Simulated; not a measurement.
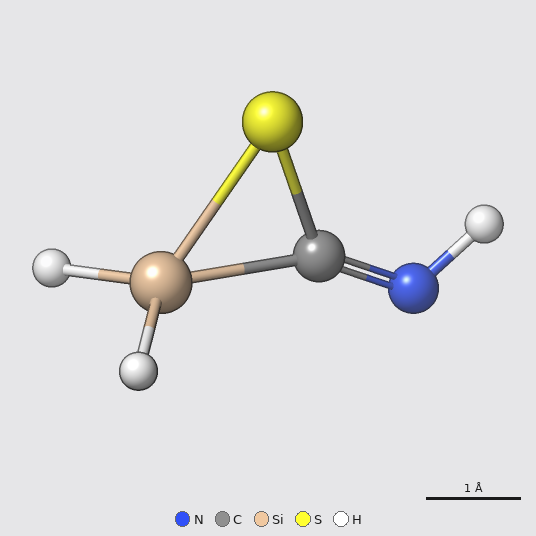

Starting geometry of the run.

The calculation was set up as follows.

```yaml
crystal:
  periodic: [false, false, false]
  atoms:
    - {symbol: N, position_ang: [-1.546987, 0.664943, -0.806510]}
    - {symbol: C, position_ang: [-0.585543, 0.080634, -0.262909]}
    - {symbol: Si, position_ang: [1.108522, 0.045324, 0.402626]}
    - {symbol: S, position_ang: [-0.237649, -1.598010, 0.365084]}
    - {symbol: H, position_ang: [-2.361060, 0.065266, -0.945087]}
    - {symbol: H, position_ang: [2.271598, 0.010310, -0.510363]}
    - {symbol: H, position_ang: [1.412320, 0.663532, 1.711459]}
basis:
  gaussian: {orbitals: def2-SVP}
hamiltonian: {xc: {name: r2SCAN}}
md: {timestep: 1 fs, n_steps: 30, ensemble: nvt_langevin, temperature: 1500, initial_velocities: maxwell_boltzmann, friction: 0.01, seed: 787}
```

Command:

```sh
dft run in.yaml --threads 2 --pin off --events-out ev --progress --plain --max-ram 4352MiB
```

Result (its end):

```
mean field -21276.56017643 eV, -781.8991647133 hartree, gradient 2.0e-5 eV, S^2 0.000000; 1 other end points of the search recorded, 0 dependent functions left out
the calculation of the forces begins
reference -21276.56018486 eV, -781.8991650232 hartree; 23, 23 occupied and 56, 56 virtual orbitals, 905 factors
md step    30: t =    30.00 fs  T =   847.0 K  F+E_penalty+E_count = -21276.56017643 eV  E_kin = 0.766372 eV  (33 SCF iters)
Total energy: -21276.56018486 eV, -781.8991650232 hartree
Atom 0 at    -1.859151     0.677613    -0.704739 Å, force     4.778735    -0.340054     1.326740 eV/Å
Atom 1 at    -0.772891     0.160674    -0.228826 Å, force    -2.962537     0.764952    -1.715807 eV/Å
Atom 2 at     1.020528     0.150922     0.162019 Å, force    -0.120817    -0.578407     0.212231 eV/Å
Atom 3 at    -0.120672    -1.702401     0.409850 Å, force     0.245185     1.539147    -0.482278 eV/Å
Atom 4 at    -2.597237     0.169068    -1.129502 Å, force    -1.166338    -1.202351     0.157291 eV/Å
Atom 5 at     2.257255     0.251514    -0.717964 Å, force    -0.740766    -0.259475    -0.253436 eV/Å
Atom 6 at     1.383436     1.061615     1.246533 Å, force    -0.033463     0.076188     0.755259 eV/Å
Dipole moment:     0.098289     0.098917    -0.156370 e Å
```

The calculation finished and met its thresholds.

Time and hardware: the run behind this (7 atoms in its input) took 66 s of wall time on 2 threads of Arm Neoverse V2. The host was shared, so the time is rough. The program was a development build.
